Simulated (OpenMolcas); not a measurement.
# SiH (SMILES [SiH]), step by step

Wanted: a single-point energy (UHF/cc-pVDZ), then the energy (CASSCF(3,3)/cc-pVDZ), then the energy (CASPT2(3,3)/cc-pVDZ), then the energy (SC-NEVPT2(3,3)/cc-pVDZ), then the energy (MRCI(3,3)/cc-pVDZ) of SiH. 

The calculation is run with OpenMolcas 26.06.

1 further run of the same task is left out (set aside as unsound or not needed).

### 1 The system as given

SiH: 2 atoms, total charge 0, spin state doublet. As SMILES, `[SiH]`. The Si1–H2 distance was set to 3.063 Å, away from the relaxed value.

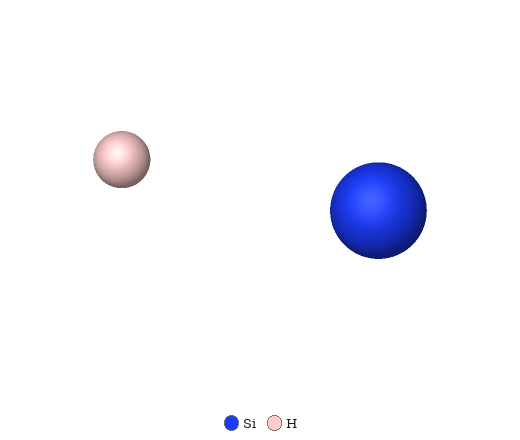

Viewed from a chosen angle; silicon blue, hydrogen pink.

### 2 The energy at UHF/cc-pVDZ (run 1)

step1.inp

```
&GATEWAY
  BasLib=$CurrDir
  Coord
  2
  bohr
  Si     0.00000000     0.00000000    -2.90877983
  H      0.00000000     0.00000000     2.88020718
  Basis=cc-pVDZ
  Group=NoSym

&SEWARD

&SCF
  UHF
  Spin=2
  Scramble=0.25
  PrOrbitals=1 1
```

The basis set cc-pVDZ is read from a file made from the Basis Set Exchange's data (not shown).

Launch:

```console
$ export MOLCAS_MEM=1860
$ pymolcas step1.inp > step1.log
```

The program printed, cut to the lines that bear on the results:

```text
--- Start Module: gateway ---
[...]
--- Stop Module: gateway /rc=_RC_ALL_IS_WELL_ ---
--- Start Module: seward ---
[...]
      Basis functions           23
--- Stop Module: seward /rc=_RC_ALL_IS_WELL_ ---
--- Start Module: scf ---
[...]
       Convergence after  27 Iterations
[...]
::    Total SCF energy                               -289.3517083566
[...]
      Total spin, S                                     0.8901978743
[...]
      Total electronic charge=   15.000000
      Total            charge=   -0.000000
[...]
      Dipole Moment (debye):
      Origin of the operator (angstrom)=    0.0000    0.0000   -1.4327
                   X= -2.1245E-06               Y=  4.6277E-06               Z= -2.8123E-01           Total=  2.8123E-01
      Quadrupole Moment (debye*angstrom):
[...]
--- Stop Module: scf /rc=_RC_ALL_IS_WELL_ ---
[...]
```

Run time: 2 s. Hardware: 1 thread of Arm Neoverse V1, shared host; peak memory 0.37 GiB.

### 3 The energy at CASSCF(3,3)/cc-pVDZ (run 2)

step2.input

```
>>> EXPORT MOLCAS_PRINT=2

&GATEWAY
  BASLIB = $CurrDir
  COORD
  2
  bohr
  Si     0.00000000     0.00000000    -2.90877983
  H      0.00000000     0.00000000     2.88020718
  BASIS = cc-pVDZ
  GROUP = NoSym

&SEWARD

&RASSCF
  FILEORB = $CurrDir/step1.UnaOrb
  SPIN = 2
  NACTEL = 3 0 0
  INACTIVE = 6
  RAS2 = 3
  ORBLISTING = Nothing
```

The basis set cc-pVDZ is read from a file made from the Basis Set Exchange's data (not shown).

Launch:

```console
$ export MOLCAS_MEM=1860
$ pymolcas step2.input > step2.log
```

The program printed, cut to the lines that bear on the results:

```text
--- Start Module: gateway ---
[...]
--- Stop Module: gateway /rc=_RC_ALL_IS_WELL_ ---
--- Start Module: seward ---
[...]
      Basis functions           23
--- Stop Module: seward /rc=_RC_ALL_IS_WELL_ ---
--- Start Module: rasscf ---
[...]
      Number of active orbitals                  3
[...]
      Spin quantum number                      0.5
[...]
      Active orbitals                            3
[...]
      Number of CSFs                             8
[...]
      Number of root(s) required                 1
[...]
      Convergence after 11 iterations
[...]
      printout of CI-coefficients larger than  0.05 for root  1
      energy=    -289.354270
      conf/sym  111     Coeff  Weight
             1  2u0  -0.83078 0.69020
             4  udu   0.27140 0.07366
             6  uud   0.15669 0.02455
             8  0u2  -0.45999 0.21159
      Natural orbitals and occupation numbers for root  1
      sym 1:   1.478613   1.000000   0.521387
      ************************************************************************************************************************
      *                                                    Final results                                                     *
[...]
::    RASSCF root number  1 Total energy:   -289.35426963
[...]
      Total electronic charge=   15.000000
      Total            charge=   -0.000000
[...]
      Dipole Moment (debye):
      Origin of the operator (angstrom)=    0.0000    0.0000   -1.4327
                   X= -1.4228E-08               Y=  4.7585E-08               Z= -6.9661E-01           Total=  6.9661E-01
      Quadrupole Moment (debye*angstrom):
[...]
--- Stop Module: rasscf /rc=_RC_ALL_IS_WELL_ ---
[...]
```

Wall time 1.8 s (1 thread of Arm Neoverse V1, shared host); peak memory 0.37 GiB.

### 4 A single-point energy at CASPT2(3,3)/cc-pVDZ (run 3)

step3.inp

```
>>> EXPORT MOLCAS_PRINT=2

&gateway
 baslib=$CurrDir
 coord
 2
 bohr
 Si     0.00000000     0.00000000    -2.90877983
 H      0.00000000     0.00000000     2.88020718
 basis=cc-pVDZ
 group=NoSym

&seward

&rasscf
 fileorb=$CurrDir/step2.RasOrb
 spin=2
 nactel=3 0 0
 inactive=6
 ras2=3
 orblisting=Nothing

&caspt2
 imaginary=0.1
 frozen=5
```

The basis set cc-pVDZ is read from a file made from the Basis Set Exchange's data (not shown).

Launch:

```console
$ export MOLCAS_MEM=1860
$ pymolcas step3.inp > step3.log
```

The program printed, cut to the lines that bear on the results:

```text
--- Start Module: gateway ---
[...]
--- Stop Module: gateway /rc=_RC_ALL_IS_WELL_ ---
[...]
      Basis functions           23
[...]
--- Start Module: rasscf ---
[...]
      Number of active orbitals                  3
[...]
      Spin quantum number                      0.5
[...]
      Active orbitals                            3
[...]
      Number of CSFs                             8
[...]
      Number of root(s) required                 1
[...]
      Convergence after  4 iterations
[...]
      printout of CI-coefficients larger than  0.05 for root  1
      energy=    -289.354270
      conf/sym  111     Coeff  Weight
             1  2u0  -0.83079 0.69020
             4  udu   0.27139 0.07365
             6  uud   0.15669 0.02455
             8  0u2  -0.45999 0.21159
      Natural orbitals and occupation numbers for root  1
      sym 1:   1.478616   1.000000   0.521384
      ************************************************************************************************************************
      *                                                    Final results                                                     *
[...]
::    RASSCF root number  1 Total energy:   -289.35426963
[...]
      Total electronic charge=   15.000000
      Total            charge=   -0.000000
[...]
      Dipole Moment (debye):
      Origin of the operator (angstrom)=    0.0000    0.0000   -1.4327
                   X= -1.9014E-08               Y=  5.5870E-08               Z= -6.9665E-01           Total=  6.9665E-01
      Quadrupole Moment (debye*angstrom):
[...]
--- Stop Module: rasscf /rc=_RC_ALL_IS_WELL_ ---
--- Start Module: caspt2 ---
[...]
 ###    WARNING: User changed nr of frozen orbitals.                         ###
 ###############################################################################
[...]
      E2 (Variational):          -0.0492419735
      Total energy:            -289.4035116014
[...]
      Reference weight:           0.96799
[...]
::    CASPT2 Root  1     Total energy:   -289.40351160
[...]
--- Stop Module: caspt2 /rc=_RC_ALL_IS_WELL_ ---
[...]
```

It took 1.8 s on 1 thread of Arm Neoverse V1, shared host; peak memory 0.37 GiB.

### 5 A single-point energy at SC-NEVPT2(3,3)/cc-pVDZ (run 4)

step4.inp

```
&GATEWAY
 BASLIB
 $CurrDir
 COORD
 2
 bohr
 Si     0.00000000     0.00000000    -2.90877983
 H      0.00000000     0.00000000     2.88020718
 BASIS
 cc-pVDZ
 GROUP
 NoSym

&SEWARD

&RASSCF
 FILEORB
 $CurrDir/step2.RasOrb
 SPIN
 2
 NACTEL
 3 0 0
 INACTIVE
 6
 RAS2
 3
 ORBLISTING
 Nothing

&CASPT2
 SC-NEVPT2
 FROZEN
 5
```

The basis set cc-pVDZ is read from a file made from the Basis Set Exchange's data (not shown).

Launch:

```console
$ export MOLCAS_MEM=1860
$ pymolcas step4.inp > step4.log
```

The program printed, cut to the lines that bear on the results:

```text
--- Start Module: gateway ---
[...]
--- Stop Module: gateway /rc=_RC_ALL_IS_WELL_ ---
[...]
      Basis functions           23
[...]
--- Start Module: rasscf ---
[...]
      Number of active orbitals                  3
[...]
      Spin quantum number                      0.5
[...]
      Active orbitals                            3
[...]
      Number of CSFs                             8
[...]
      Number of root(s) required                 1
[...]
      Convergence after  4 iterations
[...]
      printout of CI-coefficients larger than  0.05 for root  1
      energy=    -289.354270
      conf/sym  111     Coeff  Weight
             1  2u0  -0.83079 0.69020
             4  udu   0.27139 0.07365
             6  uud   0.15669 0.02455
             8  0u2  -0.45999 0.21159
      Natural orbitals and occupation numbers for root  1
      sym 1:   1.478616   1.000000   0.521384
      ************************************************************************************************************************
      *                                                    Final results                                                     *
[...]
::    RASSCF root number  1 Total energy:   -289.35426963
[...]
      Total electronic charge=   15.000000
      Total            charge=   -0.000000
[...]
      Dipole Moment (debye):
      Origin of the operator (angstrom)=    0.0000    0.0000   -1.4327
                   X= -1.9014E-08               Y=  5.5870E-08               Z= -6.9665E-01           Total=  6.9665E-01
      Quadrupole Moment (debye*angstrom):
[...]
--- Stop Module: rasscf /rc=_RC_ALL_IS_WELL_ ---
--- Start Module: caspt2 ---
[...]
 ###    WARNING: User changed nr of frozen orbitals.                         ###
 ###############################################################################
[...]
      E2 (Variational):          -0.0505774959
[...]
      E2 (Variational):          -0.0505637348
      Total energy:            -289.4048333627
[...]
      Reference weight:           0.96547
[...]
::    SC-NEVPT2 Root  1     Total energy:   -289.40483336
[...]
--- Stop Module: caspt2 /rc=_RC_ALL_IS_WELL_ ---
[...]
```

Wall time 1.9 s (1 thread of Arm Neoverse V1, shared host); peak memory 0.37 GiB.

### 6 A single-point energy at MRCI(3,3)/cc-pVDZ (run 5)

step5.inp

```
&GATEWAY
  BasLib=$CurrDir
  Coord
  2
  bohr
  Si     0.00000000     0.00000000    -2.90877983
  H      0.00000000     0.00000000     2.88020718
  Basis=cc-pVDZ
  Group=NoSym

&SEWARD

&RASSCF
  FileOrb=$CurrDir/step2.RasOrb
  Spin=2
  Nactel=3 0 0
  Inactive=6
  Ras2=3
  OrbListing=Nothing

&MOTRA
  LumOrb
  Frozen=5

&GUGA
  Electrons=5
  Spin=2
  Inactive=1
  Active=3
  CIAll=1

&MRCI
  SDCI
```

The basis set cc-pVDZ is read from a file made from the Basis Set Exchange's data (not shown).

Launch:

```console
$ export MOLCAS_MEM=1860
$ pymolcas step5.inp > step5.log
```

The program printed, cut to the lines that bear on the results:

```text
--- Start Module: gateway ---
[...]
--- Stop Module: gateway /rc=_RC_ALL_IS_WELL_ ---
[...]
      Basis functions           23
[...]
      Number of active orbitals                  3
[...]
      Spin quantum number                      0.5
[...]
      Active orbitals                            3
[...]
      Number of CSFs                             8
[...]
      Number of root(s) required                 1
[...]
      Convergence after  4 iterations
[...]
      printout of CI-coefficients larger than  0.05 for root  1
      energy=    -289.354270
      conf/sym  111     Coeff  Weight
             1  2u0  -0.83079 0.69020
             4  udu   0.27139 0.07365
             6  uud   0.15669 0.02455
             8  0u2  -0.45999 0.21159
      Natural orbitals and occupation numbers for root  1
      sym 1:   1.478616   1.000000   0.521384
      ************************************************************************************************************************
      *                                                    Final results                                                     *
[...]
::    RASSCF root number  1 Total energy:   -289.35426963
[...]
      Dipole Moment (debye):
      Origin of the operator (angstrom)=    0.0000    0.0000   -1.4327
                   X= -1.9014E-08               Y=  5.5870E-08               Z= -6.9665E-01           Total=  6.9665E-01
      Quadrupole Moment (debye*angstrom):
[...]
      *** WARNING: Default frozen orbitals is overwritten by user input.
      *** Default values:   2
[...]
--- Start Module: guga ---
[...]
--- Stop Module: guga /rc=_RC_ALL_IS_WELL_ ---
--- Start Module: mrci ---
[...]
       (But an ACPF correction will be computed)
       USE THE DEFAULT ACPF G-VALUE GFAC=  0.40000000000000002
[...]
                      CI ENERGY:  -289.42257302
[...]
                ACPF CORRECTION:    -0.00273917
[...]
      Total electronic charge=   15.000000
      Total            charge=    0.000000
[...]
     ACPF CORRECTION:     -0.00273917
[...]
  CI State   1     Total energy:   -289.42257302     QDav:     -0.00469068     QACPF:     -0.00273917
[...]
--- Stop Module: mrci /rc=_RC_ALL_IS_WELL_ ---
[...]
```

It took 1.9 s on 1 thread of Arm Neoverse V1, shared host; peak memory 0.37 GiB.

### 7 Results

| quantity | value |
| --- | --- |
| run 1, UHF/cc-pVDZ: total energy | -289.35171 Eh |
| run 1, UHF/cc-pVDZ: dipole moment | 0.28 D |
| run 1, UHF/cc-pVDZ: HOMO energy (highest over α and β) | -8.20 eV |
| run 1, UHF/cc-pVDZ: LUMO energy (lowest over α and β) | -0.03 eV |
| run 1, UHF/cc-pVDZ: ⟨S²⟩ | 1.683 |
| run 2, CASSCF(3,3)/cc-pVDZ: total energy | -289.35427 Eh |
| run 2, CASSCF(3,3)/cc-pVDZ: dipole moment (CASSCF density) | 0.70 D |
| run 3, CASPT2(3,3)/cc-pVDZ: total energy | -289.40351 Eh |
| run 3, CASPT2(3,3)/cc-pVDZ: dipole moment (CASSCF density) | 0.70 D |
| run 4, SC-NEVPT2(3,3)/cc-pVDZ: total energy | -289.40483 Eh |
| run 4, SC-NEVPT2(3,3)/cc-pVDZ: dipole moment (CASSCF density) | 0.70 D |
| run 5, MRCI(3,3)/cc-pVDZ: total energy | -289.42257 Eh |
| run 5, MRCI(3,3)/cc-pVDZ: dipole moment (CASSCF density) | 0.70 D |

What this shows: ⟨S²⟩ (run 1, UHF/cc-pVDZ) is 1.68 where a pure doublet has 0.75: the reference is spin-contaminated.
